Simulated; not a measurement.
Nudged elastic band, with input and output: C62O (charge −1) (part 1 of 6)

System: C62O (defect cell, 63 atoms in the cell, total charge −1).
Method: DFT, PBEsol, PAW, plane waves.

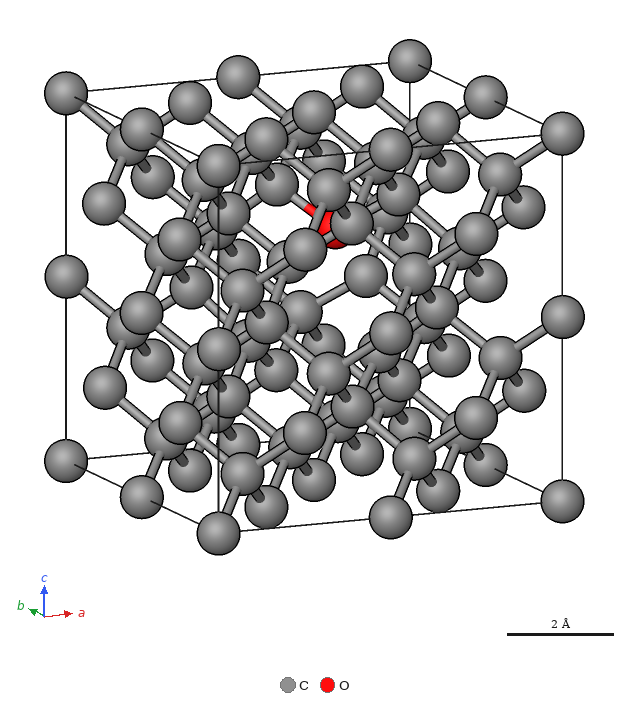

The structure as given in the input (ball-and-stick view of the cell of the calculation, seen slightly off an axis). An atom can appear more than once, as a periodic image. Near neighbours in the periodic cell (some may lie outside the picture): C has 4 C at 1.47 to 1.56 Å; C has 3 C at 1.47 to 1.50 Å; C has 3 C at 1.51 to 1.56 Å and 1 O at 1.44 Å; O has 2 C at 1.44 Å.

Input
```yaml
crystal:
  lattice:
    - [7.107606, 0.000000, 0.000000]
    - [0.000000, 7.107606, 0.000000]
    - [0.000000, 0.000000, 7.107606]
  atoms:
    - { symbol: C, position: [0.000502, 0.000479, 0.998953] }
    - { symbol: C, position: [0.002583, 0.002561, 0.499651] }
    - { symbol: C, position: [0.998889, 0.500442, 0.999433] }
    - { symbol: C, position: [0.998908, 0.501725, 0.500070] }
    - { symbol: C, position: [0.500474, 0.998869, 0.999430] }
    - { symbol: C, position: [0.501748, 0.998886, 0.500062] }
    - { symbol: C, position: [0.498870, 0.498856, 0.002677] }
    - { symbol: C, position: [0.125607, 0.125583, 0.125478] }
    - { symbol: C, position: [0.125396, 0.125374, 0.624052] }
    - { symbol: C, position: [0.124844, 0.624928, 0.123331] }
    - { symbol: C, position: [0.125684, 0.624805, 0.624955] }
    - { symbol: C, position: [0.624937, 0.124822, 0.123328] }
    - { symbol: C, position: [0.624836, 0.125657, 0.624957] }
    - { symbol: C, position: [0.624763, 0.624731, 0.126820] }
    - { symbol: C, position: [0.249903, 0.249882, 0.000237] }
    - { symbol: C, position: [0.251900, 0.251879, 0.501458] }
    - { symbol: C, position: [0.249612, 0.749535, 0.000494] }
    - { symbol: C, position: [0.252647, 0.747003, 0.498723] }
    - { symbol: C, position: [0.749563, 0.249597, 0.000489] }
    - { symbol: C, position: [0.747022, 0.252622, 0.498720] }
    - { symbol: C, position: [0.750105, 0.750081, 0.001213] }
    - { symbol: C, position: [0.770168, 0.770139, 0.480238], spin: 0.143 }
    - { symbol: C, position: [0.374776, 0.374750, 0.126978] }
    - { symbol: C, position: [0.366130, 0.366107, 0.634098], spin: 0.143 }
    - { symbol: C, position: [0.376067, 0.875607, 0.124959] }
    - { symbol: C, position: [0.378866, 0.870372, 0.623973] }
    - { symbol: C, position: [0.875626, 0.376046, 0.124963] }
    - { symbol: C, position: [0.870397, 0.378846, 0.623971] }
    - { symbol: C, position: [0.875993, 0.875970, 0.124304] }
    - { symbol: C, position: [0.876938, 0.876924, 0.622355] }
    - { symbol: C, position: [0.251362, 0.000586, 0.250368] }
    - { symbol: C, position: [0.251543, 0.998257, 0.749370] }
    - { symbol: C, position: [0.250791, 0.501163, 0.251016] }
    - { symbol: C, position: [0.250547, 0.498811, 0.749252] }
    - { symbol: C, position: [0.750113, 0.002689, 0.247363] }
    - { symbol: C, position: [0.749717, 0.999630, 0.748463] }
    - { symbol: C, position: [0.747976, 0.499763, 0.252014] }
    - { symbol: C, position: [0.744889, 0.500241, 0.757358], spin: 0.143 }
    - { symbol: C, position: [0.376439, 0.125606, 0.376176] }
    - { symbol: C, position: [0.375545, 0.123353, 0.875938] }
    - { symbol: C, position: [0.368024, 0.630803, 0.366910], spin: 0.143 }
    - { symbol: C, position: [0.373286, 0.623647, 0.878209] }
    - { symbol: C, position: [0.876226, 0.126237, 0.375073] }
    - { symbol: C, position: [0.874676, 0.125335, 0.874350] }
    - { symbol: C, position: [0.876291, 0.627689, 0.373529] }
    - { symbol: C, position: [0.874068, 0.625930, 0.875575] }
    - { symbol: C, position: [0.000609, 0.251342, 0.250368] }
    - { symbol: C, position: [0.998279, 0.251522, 0.749368] }
    - { symbol: C, position: [0.002708, 0.750082, 0.247369] }
    - { symbol: C, position: [0.999656, 0.749687, 0.748471] }
    - { symbol: C, position: [0.501191, 0.250762, 0.251001] }
    - { symbol: C, position: [0.498827, 0.250520, 0.749256] }
    - { symbol: C, position: [0.499783, 0.747961, 0.252006] }
    - { symbol: C, position: [0.500260, 0.744877, 0.757356], spin: 0.143 }
    - { symbol: C, position: [0.125627, 0.376417, 0.376173] }
    - { symbol: C, position: [0.123382, 0.375521, 0.875938] }
    - { symbol: C, position: [0.126258, 0.876200, 0.375075] }
    - { symbol: C, position: [0.125363, 0.874657, 0.874349] }
    - { symbol: C, position: [0.630822, 0.367992, 0.366902], spin: 0.143 }
    - { symbol: C, position: [0.623671, 0.373275, 0.878198] }
    - { symbol: C, position: [0.627717, 0.876282, 0.373531] }
    - { symbol: C, position: [0.625940, 0.874031, 0.875578] }
    - { symbol: O, position: [0.610849, 0.610826, 0.654270], spin: 0.143 }
  symmetry: { detect: false }
kpoints:
  mp_grid: { grid: [1, 1, 1], shift: [0.25, 0.25, 0.25] }
hamiltonian:
  xc: pbesol
total_charge: -1
magnetization:
  spin_polarized: true
scf:
  occupations: { method: fermi_dirac, width: 0.01 }
neb:
  images: 5
  f_tol: 0.06
  max_iterations: 90
  relax_end_points: true
  final_atoms:
    - { symbol: C, position: [0.000502, 0.000479, 0.998953] }
    - { symbol: C, position: [0.002583, 0.002561, 0.499651] }
    - { symbol: C, position: [0.998889, 0.500442, 0.999433] }
    - { symbol: C, position: [0.998908, 0.501725, 0.500070] }
    - { symbol: C, position: [0.500474, 0.998869, 0.999430] }
    - { symbol: C, position: [0.501748, 0.998886, 0.500062] }
    - { symbol: C, position: [0.498870, 0.498856, 0.002677] }
    - { symbol: C, position: [0.125607, 0.125583, 0.125478] }
    - { symbol: C, position: [0.125396, 0.125374, 0.624052] }
    - { symbol: C, position: [0.124844, 0.624928, 0.123331] }
    - { symbol: C, position: [0.125684, 0.624805, 0.624955] }
    - { symbol: C, position: [0.624937, 0.124822, 0.123328] }
    - { symbol: C, position: [0.624836, 0.125657, 0.624957] }
    - { symbol: C, position: [0.624763, 0.624731, 0.126820] }
    - { symbol: C, position: [0.249903, 0.249882, 0.000237] }
    - { symbol: C, position: [0.251900, 0.251879, 0.501458] }
    - { symbol: C, position: [0.249612, 0.749535, 0.000494] }
    - { symbol: C, position: [0.252647, 0.747003, 0.498723] }
    - { symbol: C, position: [0.749563, 0.249597, 0.000489] }
    - { symbol: C, position: [0.747022, 0.252622, 0.498720] }
    - { symbol: C, position: [0.750105, 0.750081, 0.001213] }
    - { symbol: C, position: [0.770168, 0.770139, 0.480238], spin: 0.143 }
    - { symbol: C, position: [0.374776, 0.374750, 0.126978] }
    - { symbol: C, position: [0.366130, 0.366107, 0.634098], spin: 0.143 }
    - { symbol: C, position: [0.376067, 0.875607, 0.124959] }
    - { symbol: C, position: [0.378866, 0.870372, 0.623973] }
    - { symbol: C, position: [0.875626, 0.376046, 0.124963] }
    - { symbol: C, position: [0.870397, 0.378846, 0.623971] }
    - { symbol: C, position: [0.875993, 0.875970, 0.124304] }
    - { symbol: C, position: [0.876938, 0.876924, 0.622355] }
    - { symbol: C, position: [0.251362, 0.000586, 0.250368] }
    - { symbol: C, position: [0.251543, 0.998257, 0.749370] }
    - { symbol: C, position: [0.250791, 0.501163, 0.251016] }
    - { symbol: C, position: [0.250547, 0.498811, 0.749252] }
    - { symbol: C, position: [0.750113, 0.002689, 0.247363] }
    - { symbol: C, position: [0.749717, 0.999630, 0.748463] }
    - { symbol: C, position: [0.747976, 0.499763, 0.252014] }
    - { symbol: C, position: [0.744889, 0.500241, 0.757358], spin: 0.143 }
    - { symbol: C, position: [0.376439, 0.125606, 0.376176] }
    - { symbol: C, position: [0.375545, 0.123353, 0.875938] }
    - { symbol: C, position: [0.368024, 0.630803, 0.366910], spin: 0.143 }
    - { symbol: C, position: [0.373286, 0.623647, 0.878209] }
    - { symbol: C, position: [0.876226, 0.126237, 0.375073] }
    - { symbol: C, position: [0.874676, 0.125335, 0.874350] }
    - { symbol: C, position: [0.876291, 0.627689, 0.373529] }
    - { symbol: C, position: [0.874068, 0.625930, 0.875575] }
    - { symbol: C, position: [0.000609, 0.251342, 0.250368] }
    - { symbol: C, position: [0.998279, 0.251522, 0.749368] }
    - { symbol: C, position: [0.002708, 0.750082, 0.247369] }
    - { symbol: C, position: [0.999656, 0.749687, 0.748471] }
    - { symbol: C, position: [0.501191, 0.250762, 0.251001] }
    - { symbol: C, position: [0.498827, 0.250520, 0.749256] }
    - { symbol: C, position: [0.499783, 0.747961, 0.252006] }
    - { symbol: C, position: [0.500260, 0.744877, 0.757356], spin: 0.143 }
    - { symbol: C, position: [0.125627, 0.376417, 0.376173] }
    - { symbol: C, position: [0.123382, 0.375521, 0.875938] }
    - { symbol: C, position: [0.126258, 0.876200, 0.375075] }
    - { symbol: C, position: [0.125363, 0.874657, 0.874349] }
    - { symbol: C, position: [0.630822, 0.367992, 0.366902], spin: 0.143 }
    - { symbol: C, position: [0.623671, 0.373275, 0.878198] }
    - { symbol: C, position: [0.627717, 0.876282, 0.373531] }
    - { symbol: C, position: [0.625940, 0.874031, 0.875578] }
    - { symbol: O, position: [0.500000, 0.500000, 0.500000], spin: 0.143 }
```

Machine: 1 × NVIDIA H100 80GB HBM3, 4 threads of AMD EPYC, 65 GiB of memory available, shared host.

Run as:
```bash
dft run in.yaml --threads 4 --pin off --max-ram 61750MiB --runs-dir r --events-out ev --progress --plain --backend cuda --devices 0, --max-vram 37GiB
```

Log
```
Pseudopotentials: kind: paw
Functional definition: PBEsol
  exchange = pbesol_x
  correlation = pbesol_c
parallel-image band execution: 3 concurrent image workers
NEB image 0
Crystal: 63 atoms, lattice volume = 359.062 Å³
Basis set: ecut = 420 eV, 7075 PW (Γ), exchange–correlation on 96×96×96 points (8 copies of the dense FFT grid, shifted against one another)
Bands: 192, of which v1, the nominal top of the filled ones, is band 128 counted from 1 (127 counted from 0)
Symmetry: 1 space group operations
k-points: 1
Non-local potential: C, projectors of the file, l = 0: 2, l = 1: 2, l = 2: 1
Non-local potential: O, projectors of the file, l = 0: 2, l = 1: 2, l = 2: 1
PAW form: soft (Blöchl's): semilocal exchange-correlation on the pseudo side does not see the compensation charge
PAW frozen core: C, regenerated for the run's functional, and the local potential with it (the file was generated under x = pbe(κ = 0.804, μ = 0.2195149727645171), c = pbe(β = 0.06672455060314922))
PAW frozen core: O, regenerated for the run's functional, and the local potential with it (the file was generated under x = pbe(κ = 0.804, μ = 0.2195149727645171), c = pbe(β = 0.06672455060314922))
PAW one-centre angular grid: C, 110 points (default); XC on 64 Gauss nodes
PAW one-centre angular grid: O, 110 points (default); XC on 64 Gauss nodes
Initial density: superposition of atomic densities (chi_scale 0.1, normalization cell, long waves kept (reshape's long-wave potential 0.46 eV rms))
Starting moments: Σ|m| = 1.001 μB on 7 of 63 sites
Initial wavefunctions: pseudopotential atomic-orbital guess
Functional: x = pbesol(κ = 0.804, μ = 0.12345679012345678), c = pbesol(β = 0.046)
SCF iter   1: F=—  HF=-15851.613123 eV  |F-HF|=—  |Δ(HF+E_count)|=         —  Δρ=7.76e-2 (↑7.76e-2 ↓7.53e-2)  dr2=8.02e1  dr2_m=1.68e-1  M=1.000 μB ∫|m|=1.049 μB  β_m=0.30  ethr=3.10e-3  ⟨swp⟩=7.0  Hψ=1645  notcnv=0  defer=14
preconditioner: auto → Resta (q_TF=auto, 2.577 Å⁻¹)  ε∞=4.4  [insulator: Δε(μ)=0.054 eV  Ē_g=17.084 eV  σ=0.010 eV  W_gap=0.87  n_scr=92 (ndim 8)  ℏωp=31.3 eV  f_vac=0.000  D(μ)=11.78/eV (n_scr^D=80)  ε∞_Penn≈4.4]
spin=Collinear: Resta preconditioning applied to the charge; magnetization (m = ρ↑ − ρ↓) channel mixes plain (no charge-response kernel on spin).
SCF iter   2: F=—  HF=-15839.589621 eV  |F-HF|=—  |Δ(HF+E_count)|=    1.20e1  Δρ=5.12e-2 (↑5.12e-2 ↓5.12e-2)  dr2=2.86e1  dr2_m=2.06e-1  M=1.000 μB ∫|m|=1.241 μB  β_m=0.30  ethr=3.10e-3  ⟨swp⟩=3.0  Hψ=732  notcnv=0  defer=110
SCF iter   3: F=—  HF=-15832.299822 eV  |F-HF|=—  |Δ(HF+E_count)|=    7.29e0  Δρ=2.77e-2 (↑2.63e-2 ↓2.77e-2)  dr2=8.77e0  dr2_m=1.15e-1  M=1.000 μB ∫|m|=1.253 μB  β_m=0.30  ethr=3.10e-3  ⟨swp⟩=4.0  Hψ=737  notcnv=0  defer=108
SCF iter   4: F=—  HF=-15830.593196 eV  |F-HF|=—  |Δ(HF+E_count)|=    1.71e0  Δρ=1.70e-2 (↑1.70e-2 ↓1.61e-2)  dr2=5.83e0  dr2_m=5.70e-2  M=1.000 μB ∫|m|=1.200 μB  β_m=0.30  ethr=3.10e-3  ⟨swp⟩=3.0  Hψ=552  notcnv=0  defer=108
SCF iter   5: F=—  HF=-15829.944461 eV  |F-HF|=—  |Δ(HF+E_count)|=   6.49e-1  Δρ=7.82e-3 (↑7.82e-3 ↓5.59e-3)  dr2=3.20e-1  dr2_m=6.69e-2  M=1.000 μB ∫|m|=1.566 μB  β_m=0.30  ethr=2.29e-3  ⟨swp⟩=2.0  Hψ=447  notcnv=0  defer=114
SCF iter   6: F=—  HF=-15830.050792 eV  |F-HF|=—  |Δ(HF+E_count)|=   1.06e-1  Δρ=7.48e-3 (↑3.26e-3 ↓7.48e-3)  dr2=3.64e-1  dr2_m=5.53e-2  M=1.000 μB ∫|m|=1.711 μB  β_m=0.30  ethr=1.26e-4  ⟨swp⟩=2.5  Hψ=495  notcnv=0  defer=118
SCF iter   7: F=—  HF=-15830.075278 eV  |F-HF|=—  |Δ(HF+E_count)|=   2.45e-2  Δρ=5.10e-3 (↑5.10e-3 ↓3.93e-3)  dr2=2.48e-2  dr2_m=6.28e-2  M=1.000 μB ∫|m|=1.943 μB  β_m=0.30  ethr=1.26e-4  ⟨swp⟩=2.0  Hψ=278  notcnv=0  defer=118
SCF iter   8: F=—  HF=-15830.109265 eV  |F-HF|=—  |Δ(HF+E_count)|=   3.40e-2  Δρ=4.43e-3 (↑4.22e-3 ↓4.43e-3)  dr2=8.21e-4  dr2_m=6.13e-2  M=1.000 μB ∫|m|=2.124 μB  β_m=0.30  ethr=9.74e-6  ⟨swp⟩=3.0  Hψ=551  notcnv=0  defer=118
SCF iter   9: F=—  HF=-15830.139768 eV  |F-HF|=—  |Δ(HF+E_count)|=   3.05e-2  Δρ=4.19e-3 (↑4.19e-3 ↓4.16e-3)  dr2=5.69e-4  dr2_m=5.73e-2  M=1.000 μB ∫|m|=2.287 μB  β_m=0.30  ethr=3.22e-7  ⟨swp⟩=3.0  Hψ=538  notcnv=0  defer=118
SCF iter  10: F=—  HF=-15830.166632 eV  |F-HF|=—  |Δ(HF+E_count)|=   2.69e-2  Δρ=3.90e-3 (↑3.85e-3 ↓3.90e-3)  dr2=5.20e-4  dr2_m=4.92e-2  M=1.000 μB ∫|m|=2.418 μB  β_m=0.30  ethr=2.23e-7  ⟨swp⟩=3.0  Hψ=630  notcnv=0  defer=118
SCF iter  11: F=—  HF=-15830.189960 eV  |F-HF|=—  |Δ(HF+E_count)|=   2.33e-2  Δρ=3.65e-3 (↑3.21e-3 ↓3.65e-3)  dr2=2.06e-3  dr2_m=3.86e-2  M=1.000 μB ∫|m|=2.515 μB  β_m=0.30  ethr=2.04e-7  ⟨swp⟩=3.5  Hψ=599  notcnv=0  defer=118
SCF iter  12: F=—  HF=-15830.207180 eV  |F-HF|=—  |Δ(HF+E_count)|=   1.72e-2  Δρ=3.07e-3 (↑3.07e-3 ↓3.03e-3)  dr2=2.06e-4  dr2_m=3.06e-2  M=1.000 μB ∫|m|=2.603 μB  β_m=0.30  ethr=2.04e-7  ⟨swp⟩=3.0  Hψ=541  notcnv=0  defer=118
SCF iter  13: F=—  HF=-15830.222532 eV  |F-HF|=—  |Δ(HF+E_count)|=   1.54e-2  Δρ=2.68e-3 (↑2.68e-3 ↓2.57e-3)  dr2=1.66e-4  dr2_m=2.26e-2  M=1.000 μB ∫|m|=2.669 μB  β_m=0.30  ethr=8.06e-8  ⟨swp⟩=3.5  Hψ=615  notcnv=0  defer=118
SCF iter  14: F=—  HF=-15830.232988 eV  |F-HF|=—  |Δ(HF+E_count)|=   1.05e-2  Δρ=2.25e-3 (↑2.25e-3 ↓2.19e-3)  dr2=4.44e-5  dr2_m=1.62e-2  M=1.000 μB ∫|m|=2.720 μB  β_m=0.30  ethr=6.49e-8  ⟨swp⟩=3.0  Hψ=666  notcnv=0  defer=118
SCF iter  15: F=—  HF=-15830.240681 eV  |F-HF|=—  |Δ(HF+E_count)|=   7.69e-3  Δρ=1.90e-3 (↑1.90e-3 ↓1.83e-3)  dr2=6.28e-5  dr2_m=1.14e-2  M=1.000 μB ∫|m|=2.761 μB  β_m=0.30  ethr=1.74e-8  ⟨swp⟩=4.0  Hψ=705  notcnv=0  defer=118
Mixer restart at iter 15: flushing history
spin-set hold released at iteration 15 (site moments' squared step at or under half its running peak, from the soft ceiling on): the magnetisation degrees of freedom join the quasi-Newton model from the next iteration; the mixer history was flushed
SCF iter  16: F=—  HF=-15830.246032 eV  |F-HF|=—  |Δ(HF+E_count)|=   5.35e-3  Δρ=1.60e-3 (↑1.60e-3 ↓1.52e-3)  dr2=1.11e-4  dr2_m=7.97e-3  M=1.000 μB ∫|m|=2.794 μB  β_m=0.43  ethr=1.74e-8  ⟨swp⟩=3.5  Hψ=740  notcnv=0  defer=118
SCF iter  17: F=—  HF=-15830.256588 eV  |F-HF|=—  |Δ(HF+E_count)|=   1.06e-2  Δρ=4.87e-4 (↑4.54e-4 ↓4.87e-4)  dr2=7.87e-5  dr2_m=7.08e-4  M=1.000 μB ∫|m|=2.895 μB  β_m=0.66  ethr=1.74e-8  ⟨swp⟩=5.0  Hψ=807  notcnv=0  defer=118
SCF iter  18: F=—  HF=-15830.257613 eV  |F-HF|=—  |Δ(HF+E_count)|=   1.02e-3  Δρ=8.02e-5 (↑8.02e-5 ↓7.17e-5)  dr2=2.07e-5  dr2_m=1.39e-5  M=1.000 μB ∫|m|=2.934 μB  β_m=0.76  ethr=1.74e-8  ⟨swp⟩=4.0  Hψ=731  notcnv=0  defer=118
SCF iter  19: F=—  HF=-15830.257643 eV  |F-HF|=—  |Δ(HF+E_count)|=   3.03e-5  Δρ=2.92e-5 (↑2.77e-5 ↓2.92e-5)  dr2=2.77e-6  dr2_m=1.83e-6  M=1.000 μB ∫|m|=2.932 μB  β_m=0.82  ethr=8.13e-9  ⟨swp⟩=3.0  Hψ=524  notcnv=0  defer=118
SCF iter  20: F=—  HF=-15830.257645 eV  |F-HF|=—  |Δ(HF+E_count)|=   1.95e-6  Δρ=9.86e-6 (↑7.82e-6 ↓9.86e-6)  dr2=8.51e-7  dr2_m=5.35e-8  M=1.000 μB ∫|m|=2.934 μB  β_m=0.71  ethr=1.09e-9  ⟨swp⟩=3.0  Hψ=529  notcnv=0  defer=118
NSCF: frozen V_eff on 1 k-points
NEB image 6
preconditioner: auto → Resta (q_TF=auto, 2.577 Å⁻¹)  ε∞=4.4  [insulator: Δε(μ)=0.145 eV  Ē_g=17.072 eV  σ=0.010 eV  W_gap=1.00  n_scr=92 (ndim 8)  ℏωp=31.3 eV  f_vac=0.000  D(μ)=0.14/eV (n_scr^D=0)  ε∞_Penn≈4.4]
spin=Collinear: Resta preconditioning applied to the charge; magnetization (m = ρ↑ − ρ↓) channel mixes plain (no charge-response kernel on spin).
Mixer restart at iter 8: flushing history
spin-set hold released at iteration 8 (site moments contracting): the magnetisation degrees of freedom join the quasi-Newton model from the next iteration; the mixer history was flushed
The SCF converged. Along the directions that its mixing steps explored, a Ritz value of the dielectric operator 1 − χ₀K read negative at each of the last 4 readings (its real part and the size of its imaginary part sum to between -1.7 and -1.5).
NSCF: frozen V_eff on 1 k-points
NEB end point (image 0): max|allowed force component| = 1.086e-2 eV/Å (the criterion of neb.relax_end_points is 1.200e-2)
NEB end point (image 6): max|allowed force component| = 1.501e0 eV/Å (the criterion of neb.relax_end_points is 1.200e-2)
NEB image 0, for its relaxation
Initial density: handed on by an earlier stage of this run
Starting moments: Σ|m| = 1.001 μB on 7 of 63 sites; this step starts from the density that it was given
Initial wavefunctions: those handed on with the density
preconditioner: auto → Resta (q_TF=auto, 2.577 Å⁻¹)  ε∞=4.4  [insulator: Δε(μ)=1.004 eV  Ē_g=16.980 eV  σ=0.010 eV  W_gap=1.00  n_scr=92 (ndim 8)  ℏωp=31.3 eV  f_vac=0.000  D(μ)=0.00/eV (n_scr^D=0)  ε∞_Penn≈4.4]
spin=Collinear: Resta preconditioning applied to the charge; magnetization (m = ρ↑ − ρ↓) channel mixes plain (no charge-response kernel on spin).
the starting moments were not kept: 2 of 7 ended reversed and 3 kept their direction, counting a site from 0.1 of the cell's largest site moment. The largest reversed, site 21 (counted from 0, in the order of the report's site_moments_mub), started with +0.143 μB and closes at -2.8e-1 μB in its sphere.
```

Run time: the PBEsol path search behind this (63 atoms in its input) took 8.6 min on one NVIDIA H100 GPU, with 4 threads of AMD EPYC 7R13. The machine was shared, so the time is rough. The program was a development build.
